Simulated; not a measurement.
# Dielectric response of MgF2 (110) films, part 3 of 5

Aim: the electronic and static ε of rutile MgF2 (110) from films of several thicknesses in a field.

Plane-wave DFT, PBEsol, built-in PAW.

So far. Step 8 (Field on, atoms free, 12 atoms, field -0.05 V/Å): The dipole is -0.0315 e·Å, and the gap on the mesh 6.048 eV. Step 9 (Response with the atoms relaxed, 12 atoms, units 2): The induced dipole is that of a conductor 5.72 Å thick.

### Step 10. Relaxing the film, 18 atoms, units 3

This step: plane-wave DFT, PBEsol, built-in PAW.

System of this step: MgF2 (110), 3 units. The cell holds 18 atoms: 12 F and 6 Mg. Its edges and angles: a = 3.052 Å, b = 6.541 Å, c = 27.118 Å, α = 90.0°, β = 90.0°, γ = 90.0°. It derives from MgF2 (rutile MgF2). Vacuum lies along c.

The next thickness, treated alike, so that differences show the interior and the faces cancel.

input.yaml reads:

```yaml
crystal:
  lattice:
    - [3.052, 0.0, 0.0]
    - [0.0, 6.54073773, 0.0]
    - [0.0, 0.0, 27.11778839]
  atoms:
    - { symbol: F, position: [0.0, 0.5, 0.331885472] }
    - { symbol: Mg, position: [0.0, 0.0, 0.3794013429] }
    - { symbol: Mg, position: [0.5, 0.5, 0.3794013429] }
    - { symbol: F, position: [0.5, 0.803, 0.3794013429] }
    - { symbol: F, position: [0.5, 0.197, 0.3794013429] }
    - { symbol: F, position: [0.0, 0.5, 0.4269172138] }
    - { symbol: F, position: [0.0, 0.0, 0.4524841291] }
    - { symbol: Mg, position: [0.0, 0.5, 0.5] }
    - { symbol: Mg, position: [0.5, 0.0, 0.5] }
    - { symbol: F, position: [0.5, 0.303, 0.5] }
    - { symbol: F, position: [0.5, 0.697, 0.5] }
    - { symbol: F, position: [0.0, 0.0, 0.5475158709] }
    - { symbol: F, position: [0.0, 0.5, 0.5730827862] }
    - { symbol: Mg, position: [0.0, 0.0, 0.6205986571] }
    - { symbol: Mg, position: [0.5, 0.5, 0.6205986571] }
    - { symbol: F, position: [0.5, 0.803, 0.6205986571] }
    - { symbol: F, position: [0.5, 0.197, 0.6205986571] }
    - { symbol: F, position: [0.0, 0.5, 0.668114528] }
kpoints:
  mp_grid: { grid: [8, 4, 1] }
hamiltonian:
  xc: pbesol
scf:
  occupations: { method: fixed }
  convergence: { dr2_threshold: 1.0e-09 }
efield:
  axis: 3
  dipole_correction: true
  ramp_position: 0.97
  ramp_width: 0.06
relax:
  f_tol: 0.003
  max_steps: 100
output:
  write_potential: true
  write_density: true
  volumetric_format: npy
```

Run with:

```console
dft run input.yaml --threads 4 --pin off --max-ram 16384MiB --backend cpu --events-out ev --progress --plain --runs-dir out
```

Numbers of over 12 decimals in the logs are rounded to 6 here.

What it wrote:

```text
[...]
Crystal: 18 atoms, lattice volume = 541.334 Å³
Basis set: ecut = 420 eV, 10485 PW (Γ), exchange–correlation on 48×90×384 points (8 copies of the dense FFT grid, shifted against one another)
Bands: 90, of which v1, the nominal top of the filled ones, is band 72 counted from 1 (71 counted from 0)
Symmetry: 4 space group operations
k-points: 15 of 32
[...]
- { symbol: F, position: [1.0950647338129469e-19, 0, 0.547294] }
    - { symbol: F, position: [-3.6073661640440346e-19, 0.500000, 0.573814] }
    - { symbol: Mg, position: [1.1048931637477767e-18, 0, 0.618359] }
    - { symbol: Mg, position: [0.5, 0.500000, 0.626510] }
    - { symbol: F, position: [0.5, 0.812360, 0.625658] }
    - { symbol: F, position: [0.5, 0.187640, 0.625658] }
    - { symbol: F, position: [-1.4874719560301838e-19, 0.500000, 0.668416] }
[key lines of the parts left out:]
SCF converged after 5 iterations
Free energy (F): -21105.978703 eV
Fermi energy:    -4.425666 eV
Dipole field:    D = 0.000000 V/Å  (p = 0.000000 e·Å, saw-weighted, corrected)
Work function:   Φ+ = 8.7860 eV   Φ− = 8.7860 eV
```

It took 88 s on 4 threads of Arm Neoverse V1, shared host; peak memory 1.4 GiB.

The steps of the relaxation:

| step | energy less that of the first step (eV) | largest force component (eV/Å) |
| --- | --- | --- |
| 1 | 0.0000 | 1.3523 |
| 2 | -0.2411 | 1.1301 |
| 3 | -0.4517 | 0.2400 |
| 4 | -0.4628 | 0.0349 |
| 5 | -0.4630 | 0.0092 |
| 6 | -0.4631 | 0.0011 |

Forces are held to the 4 operations that the run works with; a distortion that breaks them can't arise in this run.

The atoms that moved most (Å):

| atom | dx | dy | dz | length |
| --- | --- | --- | --- | --- |
| Mg15 | 0.000 | 0.000 | 0.160 | 0.160 |
| Mg3 | 0.000 | 0.000 | -0.160 | 0.160 |
| F4 | 0.000 | 0.061 | -0.137 | 0.150 |
| F5 | 0.000 | -0.061 | -0.137 | 0.150 |
| F16 | 0.000 | 0.061 | 0.137 | 0.150 |
| F17 | 0.000 | -0.061 | 0.137 | 0.150 |
| Mg2 | 0.000 | 0.000 | 0.061 | 0.061 |
| Mg14 | 0.000 | 0.000 | -0.061 | 0.061 |

Final coordinates:

```cif
data_structure
_symmetry_space_group_name_H-M 'P 1'
_symmetry_Int_Tables_number 1
_cell_length_a 3.0520
_cell_length_b 6.5407
_cell_length_c 27.1178
_cell_angle_alpha 90.000
_cell_angle_beta 90.000
_cell_angle_gamma 90.000
_cell_volume 541.33
loop_
_atom_site_label
_atom_site_type_symbol
_atom_site_fract_x
_atom_site_fract_y
_atom_site_fract_z
_atom_site_occupancy
F1 F 0.00000 0.50000 0.33158 1
Mg2 Mg 0.00000 0.00000 0.38164 1
Mg3 Mg 0.50000 0.50000 0.37349 1
F4 F 0.50000 0.81236 0.37434 1
F5 F 0.50000 0.18764 0.37434 1
F6 F 0.00000 0.50000 0.42619 1
F7 F 0.00000 0.00000 0.45271 1
Mg8 Mg 0.00000 0.50000 0.50000 1
Mg9 Mg 0.50000 0.00000 0.50000 1
F10 F 0.50000 0.30077 0.50000 1
F11 F 0.50000 0.69923 0.50000 1
F12 F 0.00000 0.00000 0.54729 1
F13 F 0.00000 0.50000 0.57381 1
Mg14 Mg 0.00000 0.00000 0.61836 1
Mg15 Mg 0.50000 0.50000 0.62651 1
F16 F 0.50000 0.81236 0.62566 1
F17 F 0.50000 0.18764 0.62566 1
F18 F 0.00000 0.50000 0.66842 1
```

The relaxation took 6 steps and lowered the energy by 0.46 eV; the largest force on the free atoms ends at 0.0011 eV/Å.

The gap is 5.89 eV, with the valence edge 8.79 eV and the conduction edge 2.90 eV under the upper vacuum level.

### Step 11. Single point on the relaxed film, 18 atoms, units 3

The next thickness, treated alike, so that differences show the interior and the faces cancel.

input.yaml reads:

```yaml
crystal:
  lattice:
    - [3.052, 0.0, 0.0]
    - [0.0, 6.54073773, 0.0]
    - [0.0, 0.0, 27.11778839]
  atoms:
    - { symbol: F, position: [0.0, 0.5, 0.3315838939] }
    - { symbol: Mg, position: [0.0, 0.0, 0.3816414604] }
    - { symbol: Mg, position: [0.5, 0.5, 0.3734902634] }
    - { symbol: F, position: [0.5, 0.8123601029, 0.3743415034] }
    - { symbol: F, position: [0.5, 0.1876398971, 0.3743415034] }
    - { symbol: F, position: [0.0, 0.5, 0.426185837] }
    - { symbol: F, position: [0.0, 0.0, 0.4527061505] }
    - { symbol: Mg, position: [0.0, 0.5, 0.4999999994] }
    - { symbol: Mg, position: [0.5, 0.0, 0.5000000013] }
    - { symbol: F, position: [0.5, 0.3007727203, 0.4999999981] }
    - { symbol: F, position: [0.5, 0.6992272797, 0.4999999981] }
    - { symbol: F, position: [0.0, 0.0, 0.5472938521] }
    - { symbol: F, position: [0.0, 0.5, 0.5738141614] }
    - { symbol: Mg, position: [0.0, 0.0, 0.6183585421] }
    - { symbol: Mg, position: [0.5, 0.5, 0.6265097369] }
    - { symbol: F, position: [0.5, 0.8123601027, 0.6256584965] }
    - { symbol: F, position: [0.5, 0.1876398973, 0.6256584965] }
    - { symbol: F, position: [0.0, 0.5, 0.6684161054] }
kpoints:
  mp_grid: { grid: [8, 4, 1] }
hamiltonian:
  xc: pbesol
scf:
  occupations: { method: fixed }
  convergence: { dr2_threshold: 1.0e-09 }
efield:
  axis: 3
  dipole_correction: true
  ramp_position: 0.97
  ramp_width: 0.06
output:
  eigenvalues: true
  write_potential: true
  write_density: true
  volumetric_format: npy
  elf: true
```

What it wrote:

```text
[...]
Crystal: 18 atoms, lattice volume = 541.334 Å³
Basis set: ecut = 420 eV, 10485 PW (Γ)
Bands: 90, of which v1, the nominal top of the filled ones, is band 72 counted from 1 (71 counted from 0)
Symmetry: 4 space group operations
k-points: 15 of 32
[...]
k-point 1: bands = [... 68 lower, -4.7288, -4.6739, -4.5031, -4.4982, 1.7926, 2.1739, 3.2286, 4.2754, ... 14 higher]
  k-point 2: bands = [... 68 lower, -4.7104, -4.6651, -4.5564, -4.5507, 2.3417, 2.5256, 3.2469, 3.6843, ... 14 higher]
  k-point 14: bands = [... 68 lower, -4.5782, -4.5727, -4.4461, -4.4456, 5.4067, 5.4143, 6.4986, 6.6895, ... 14 higher]
[key lines of the parts left out:]
SCF converged after 9 iterations
Free energy (F): -21105.979017 eV
Fermi energy:    -4.425650 eV
Dipole field:    D = 0.000000 V/Å  (p = 0.000000 e·Å, saw-weighted, corrected)
Work function:   Φ+ = 8.7861 eV   Φ− = 8.7861 eV
```

Run time: 26 s. Hardware: 4 threads; peak memory 1.6 GiB.

The gap is 5.89 eV, with the valence edge 8.79 eV and the conduction edge 2.90 eV under the upper vacuum level.

### Step 12. Single point, 18 atoms, units 3, field 0.05 V/Å

input.yaml: that of step 11 with these lines changed.

```diff
@@ -30,3 +30,3 @@
   occupations: { method: fixed }
-  convergence: { dr2_threshold: 1.0e-09 }
+  convergence: { dr2_threshold: 1.0e-10 }
 efield:
@@ -36,4 +36,4 @@
   ramp_width: 0.06
+  amplitude: 0.05
 output:
-  eigenvalues: true
   write_potential: true
@@ -41,2 +41 @@
   volumetric_format: npy
-  elf: true
```

What it wrote:

```text
[...]
Crystal: 18 atoms, lattice volume = 541.334 Å³
Basis set: ecut = 420 eV, 10485 PW (Γ)
Bands: 90, of which v1, the nominal top of the filled ones, is band 72 counted from 1 (71 counted from 0)
Symmetry: 4 space group operations
k-points: 15 of 32
[...]
k-point 0: bands = [... 68 lower, -4.7430, -4.6036, -4.5596, -4.3424, 1.4457, 1.9430, 3.0628, 4.0436, ... 14 higher]
  k-point 1: bands = [... 68 lower, -4.7420, -4.6099, -4.5932, -4.3919, 1.7726, 2.1887, 3.2267, 4.1885, ... 14 higher]
  k-point 2: bands = [... 68 lower, -4.7411, -4.6622, -4.5809, -4.4448, 2.2969, 2.5670, 3.2397, 3.6815, ... 14 higher]
  k-point 14: bands = [... 68 lower, -4.6829, -4.5574, -4.4678, -4.3344, 5.2943, 5.5263, 6.4647, 6.7191, ... 14 higher]
[key lines of the parts left out:]
SCF converged after 12 iterations
Free energy (F): -21105.979744 eV
Fermi energy:    -4.314400 eV
Dipole field:    D = 0.009715 V/Å  (p = 0.029064 e·Å, saw-weighted, corrected)
```

Elapsed: 28 s, on 4 threads; peak memory 1.5 GiB.

The dipole is 0.0291 e·Å, and the gap on the mesh 5.760 eV.

### Step 13. Atoms held, 18 atoms, units 3, field -0.05 V/Å

input.yaml: that of step 12 with these lines changed.

```diff
@@ -36,3 +36,3 @@
   ramp_width: 0.06
-  amplitude: 0.05
+  amplitude: -0.05
 output:
```

What it wrote:

```text
[...]
Crystal: 18 atoms, lattice volume = 541.334 Å³
Basis set: ecut = 420 eV, 10485 PW (Γ)
Bands: 90, of which v1, the nominal top of the filled ones, is band 72 counted from 1 (71 counted from 0)
Symmetry: 4 space group operations
k-points: 15 of 32
[...]
k-point 0: bands = [... 68 lower, -4.7430, -4.6036, -4.5596, -4.3424, 1.4457, 1.9430, 3.0628, 4.0436, ... 14 higher]
  k-point 1: bands = [... 68 lower, -4.7420, -4.6099, -4.5931, -4.3919, 1.7726, 2.1887, 3.2267, 4.1885, ... 14 higher]
  k-point 2: bands = [... 68 lower, -4.7411, -4.6622, -4.5809, -4.4448, 2.2969, 2.5670, 3.2397, 3.6815, ... 14 higher]
  k-point 14: bands = [... 68 lower, -4.6829, -4.5574, -4.4678, -4.3344, 5.2943, 5.5263, 6.4647, 6.7191, ... 14 higher]
[key lines of the parts left out:]
SCF converged after 12 iterations
Free energy (F): -21105.979744 eV
Fermi energy:    -4.314399 eV
Dipole field:    D = -0.009715 V/Å  (p = -0.029064 e·Å, saw-weighted, corrected)
```

The job ended after 28 s (4 threads; peak memory 1.6 GiB).

The dipole is -0.0291 e·Å, and the gap on the mesh 5.760 eV.

### Step 14. Response with the atoms held, 18 atoms, units 3

This step: plane-wave DFT, PBEsol, built-in PAW; response to a field along the normal, atoms held.

Local field over the applied field, running mean. From the potentials at -0.05 and 0.05 V/Å; running mean over 3.27 Å, taken twice. Table of local field over applied field by z:

| z (Å) | local field over applied field |
| --- | --- |
| 5 | 0.997 |
| 6 | 0.976 |
| 7 | 0.912 |
| 8 | 0.799 |
| 9 | 0.665 |
| 10 | 0.558 |
| 11 | 0.506 |
| 12 | 0.491 |
| 13 | 0.493 |
| 14 | 0.493 |
| 15 | 0.491 |
| 16 | 0.503 |
| 17 | 0.549 |
| 18 | 0.650 |
| 19 | 0.783 |
| 20 | 0.901 |
| 21 | 0.971 |
| 22 | 0.996 |
| 23 | 0.998 |

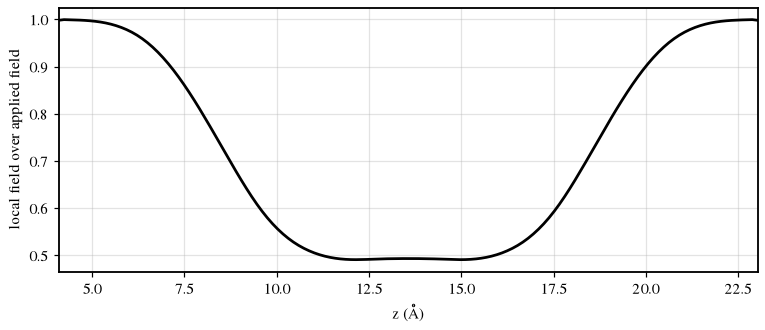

Local field over applied field, plotted against z.

The induced dipole is that of a conductor 5.27 Å thick.

### Step 15. Relaxation, 24 atoms, units 4

This step: plane-wave DFT, PBEsol, built-in PAW.

System of this step: MgF2 (110), 4 units. The cell holds 24 atoms: 16 F and 8 Mg. Cell: a = 3.052 Å, b = 6.541 Å, c = 30.388 Å, α = 90.0°, β = 90.0°, γ = 90.0°. It derives from MgF2 (rutile MgF2). Vacuum lies along c.

The next thickness, treated alike, so that differences show the interior and the faces cancel.

input.yaml reads:

```yaml
crystal:
  lattice:
    - [3.052, 0.0, 0.0]
    - [0.0, 6.54073773, 0.0]
    - [0.0, 0.0, 30.388157253]
  atoms:
    - { symbol: F, position: [0.0, 0.5, 0.296168008] }
    - { symbol: Mg, position: [0.0, 0.0, 0.3385702281] }
    - { symbol: Mg, position: [0.5, 0.5, 0.3385702281] }
    - { symbol: F, position: [0.5, 0.803, 0.3385702281] }
    - { symbol: F, position: [0.5, 0.197, 0.3385702281] }
    - { symbol: F, position: [0.0, 0.5, 0.3809724482] }
    - { symbol: F, position: [0.0, 0.0, 0.4037878559] }
    - { symbol: Mg, position: [0.0, 0.5, 0.446190076] }
    - { symbol: Mg, position: [0.5, 0.0, 0.446190076] }
    - { symbol: F, position: [0.5, 0.303, 0.446190076] }
    - { symbol: F, position: [0.5, 0.697, 0.446190076] }
    - { symbol: F, position: [0.0, 0.0, 0.4885922961] }
    - { symbol: F, position: [0.0, 0.5, 0.5114077039] }
    - { symbol: Mg, position: [0.0, 0.0, 0.553809924] }
    - { symbol: Mg, position: [0.5, 0.5, 0.553809924] }
    - { symbol: F, position: [0.5, 0.803, 0.553809924] }
    - { symbol: F, position: [0.5, 0.197, 0.553809924] }
    - { symbol: F, position: [0.0, 0.5, 0.5962121441] }
    - { symbol: F, position: [0.0, 0.0, 0.6190275518] }
    - { symbol: Mg, position: [0.0, 0.5, 0.6614297719] }
    - { symbol: Mg, position: [0.5, 0.0, 0.6614297719] }
    - { symbol: F, position: [0.5, 0.303, 0.6614297719] }
    - { symbol: F, position: [0.5, 0.697, 0.6614297719] }
    - { symbol: F, position: [0.0, 0.0, 0.703831992] }
kpoints:
  mp_grid: { grid: [8, 4, 1] }
hamiltonian:
  xc: pbesol
scf:
  occupations: { method: fixed }
  convergence: { dr2_threshold: 1.0e-09 }
efield:
  axis: 3
  dipole_correction: true
  ramp_position: 0.97
  ramp_width: 0.06
relax:
  f_tol: 0.003
  max_steps: 100
output:
  write_potential: true
  write_density: true
  volumetric_format: npy
```

What it wrote:

```text
[...]
Crystal: 24 atoms, lattice volume = 606.618 Å³
Basis set: ecut = 420 eV, 11755 PW (Γ), exchange–correlation on 48×90×432 points (8 copies of the dense FFT grid, shifted against one another)
Bands: 120, of which v1, the nominal top of the filled ones, is band 96 counted from 1 (95 counted from 0)
Symmetry: 4 space group operations
k-points: 15 of 32
[...]
- { symbol: F, position: [4.978985946697371e-18, 0, 0.622030] }
    - { symbol: Mg, position: [-6.5189798755035345e-18, 0.5, 0.657498] }
    - { symbol: Mg, position: [0.500000, 0, 0.669081] }
    - { symbol: F, position: [0.500000, 0.312173, 0.665352] }
    - { symbol: F, position: [0.500000, 0.687827, 0.665352] }
    - { symbol: F, position: [4.051045905092566e-18, 0, 0.706275] }
[key lines of the parts left out:]
SCF converged after 6 iterations
Free energy (F): -28141.933430 eV
Fermi energy:    -3.699329 eV
Dipole field:    D = -0.000000 V/Å  (p = -0.000000 e·Å, saw-weighted, corrected)
Work function:   Φ+ = 8.9478 eV   Φ− = 8.9478 eV
```

Wall time 2.9 min (4 threads); peak memory 1.9 GiB.

The steps of the relaxation:

| step | energy less that of the first step (eV) | largest force component (eV/Å) |
| --- | --- | --- |
| 1 | 0.0000 | 1.3568 |
| 2 | -0.2647 | 1.1798 |
| 3 | -0.5090 | 0.2767 |
| 4 | -0.5256 | 0.0562 |
| 5 | -0.5254 | 0.0901 |
| 6 | -0.5269 | 0.0073 |
| 7 | -0.5269 | 0.0025 |

Relaxation step 5 was tried and not accepted.

Forces are held to the 4 operations that the run works with; a distortion that breaks them can't arise in this run.

The atoms that moved most (Å):

| atom | dx | dy | dz | length |
| --- | --- | --- | --- | --- |
| Mg3 | 0.000 | 0.000 | -0.233 | 0.233 |
| Mg21 | 0.000 | 0.000 | 0.233 | 0.233 |
| F23 | 0.000 | -0.060 | 0.119 | 0.133 |
| F22 | 0.000 | 0.060 | 0.119 | 0.133 |
| F4 | 0.000 | 0.060 | -0.119 | 0.133 |
| F5 | 0.000 | -0.060 | -0.119 | 0.133 |
| Mg2 | 0.000 | 0.000 | 0.119 | 0.119 |
| Mg20 | 0.000 | 0.000 | -0.119 | 0.119 |

The relaxation took 7 steps and lowered the energy by 0.53 eV; the largest force on the free atoms ends at 0.0025 eV/Å.

The gap is 5.97 eV, with the valence edge 8.95 eV and the conduction edge 2.98 eV under the upper vacuum level.

### Step 16. Single point on the relaxed film, 24 atoms, units 4

The next thickness, treated alike, so that differences show the interior and the faces cancel.

input.yaml reads:

```yaml
crystal:
  lattice:
    - [3.052, 0.0, 0.0]
    - [0.0, 6.54073773, 0.0]
    - [0.0, 0.0, 30.388157253]
  atoms:
    - { symbol: F, position: [0.0, 0.5, 0.2937248828] }
    - { symbol: Mg, position: [0.0, 0.0, 0.3425017287] }
    - { symbol: Mg, position: [0.5, 0.5, 0.3309186687] }
    - { symbol: F, position: [0.5, 0.8121729156, 0.3346482803] }
    - { symbol: F, position: [0.5, 0.1878270844, 0.3346482803] }
    - { symbol: F, position: [0.0, 0.5, 0.3779696956] }
    - { symbol: F, position: [0.0, 0.0, 0.4059517809] }
    - { symbol: Mg, position: [0.0, 0.5, 0.4426125539] }
    - { symbol: Mg, position: [0.5, 0.0, 0.4493224289] }
    - { symbol: F, position: [0.5, 0.3021598889, 0.4452622124] }
    - { symbol: F, position: [0.5, 0.6978401111, 0.4452622124] }
    - { symbol: F, position: [0.0, 0.0, 0.4909621556] }
    - { symbol: F, position: [0.0, 0.5, 0.5090378434] }
    - { symbol: Mg, position: [0.0, 0.0, 0.557387445] }
    - { symbol: Mg, position: [0.5, 0.5, 0.5506775699] }
    - { symbol: F, position: [0.5, 0.8021598888, 0.5547377875] }
    - { symbol: F, position: [0.5, 0.1978401112, 0.5547377875] }
    - { symbol: F, position: [0.0, 0.5, 0.594048219] }
    - { symbol: F, position: [0.0, 0.0, 0.6220303046] }
    - { symbol: Mg, position: [0.0, 0.5, 0.6574982716] }
    - { symbol: Mg, position: [0.5, 0.0, 0.6690813311] }
    - { symbol: F, position: [0.5, 0.312172915, 0.6653517211] }
    - { symbol: F, position: [0.5, 0.687827085, 0.6653517211] }
    - { symbol: F, position: [0.0, 0.0, 0.7062751179] }
kpoints:
  mp_grid: { grid: [8, 4, 1] }
hamiltonian:
  xc: pbesol
scf:
  occupations: { method: fixed }
  convergence: { dr2_threshold: 1.0e-09 }
efield:
  axis: 3
  dipole_correction: true
  ramp_position: 0.97
  ramp_width: 0.06
output:
  eigenvalues: true
  write_potential: true
  write_density: true
  volumetric_format: npy
```

What it wrote:

```text
[...]
Crystal: 24 atoms, lattice volume = 606.618 Å³
Basis set: ecut = 420 eV, 11755 PW (Γ)
Bands: 120, of which v1, the nominal top of the filled ones, is band 96 counted from 1 (95 counted from 0)
Symmetry: 4 space group operations
k-points: 15 of 32
[...]
k-point 1: bands = [... 92 lower, -3.9770, -3.9692, -3.7828, -3.7823, 2.6149, 2.8546, 3.6153, 4.4985, ... 20 higher]
  k-point 2: bands = [... 92 lower, -3.9602, -3.9600, -3.8291, -3.8290, 3.2651, 3.2653, 4.0086, 4.0087, ... 20 higher]
  k-point 14: bands = [... 92 lower, -3.8418, -3.8416, -3.7173, -3.7172, 6.3039, 6.3049, 7.3713, 7.3714, ... 20 higher]
[key lines of the parts left out:]
SCF converged after 9 iterations
Free energy (F): -28141.934109 eV
Fermi energy:    -3.699428 eV
Dipole field:    D = 0.000002 V/Å  (p = 0.000007 e·Å, saw-weighted, corrected)
Work function:   Φ+ = 8.9478 eV   Φ− = 8.9479 eV
```

Wall time 46 s (4 threads); peak memory 2.1 GiB.

The gap is 5.97 eV, with the valence edge 8.95 eV and the conduction edge 2.98 eV under the upper vacuum level.

### Step 17. Atoms held, 24 atoms, units 4, field 0.05 V/Å

input.yaml: that of step 16 with these lines changed.

```diff
@@ -36,3 +36,3 @@
   occupations: { method: fixed }
-  convergence: { dr2_threshold: 1.0e-09 }
+  convergence: { dr2_threshold: 1.0e-10 }
 efield:
@@ -42,4 +42,4 @@
   ramp_width: 0.06
+  amplitude: 0.05
 output:
-  eigenvalues: true
   write_potential: true
```

What it wrote:

```text
[...]
Crystal: 24 atoms, lattice volume = 606.618 Å³
Basis set: ecut = 420 eV, 11755 PW (Γ)
Bands: 120, of which v1, the nominal top of the filled ones, is band 96 counted from 1 (95 counted from 0)
Symmetry: 4 space group operations
k-points: 15 of 32
[...]
k-point 0: bands = [... 92 lower, -3.9779, -3.8895, -3.8369, -3.5882, 2.2316, 2.5952, 3.3902, 4.3366, ... 20 higher]
  k-point 1: bands = [... 92 lower, -3.9770, -3.9334, -3.8262, -3.6317, 2.5703, 2.8896, 3.6151, 4.4942, ... 20 higher]
  k-point 2: bands = [... 92 lower, -3.9798, -3.9761, -3.8128, -3.6781, 3.1318, 3.3927, 3.9711, 4.0308, ... 20 higher]
  k-point 14: bands = [... 92 lower, -3.9918, -3.8711, -3.6914, -3.5635, 6.1493, 6.4590, 7.2569, 7.4696, ... 20 higher]
[key lines of the parts left out:]
SCF converged after 12 iterations
Free energy (F): -28141.935067 eV
Fermi energy:    -3.545883 eV
Dipole field:    D = 0.011431 V/Å  (p = 0.038321 e·Å, saw-weighted, corrected)
```

Run time: 50 s. Hardware: 4 threads; peak memory 2.1 GiB.

The dipole is 0.0383 e·Å, and the gap on the mesh 5.777 eV.

(Part 3 of 5 ends here.)

[Logs are printed without paths, hosts, clocks, repeated set-up lines and the standing remarks that a program may print on its own settings, such as how far it seeks lower states.]

[Hosts, paths, dates, database ids (printed as entryN), source tags and the programs' standing remarks are cut or masked in the printed files.]

[Maps of the electrostatic potential energy from the program leave out the sawtooth potential of an applied field or a dipole correction, so their vacuum need not be flat; planar profiles and work functions include it.]
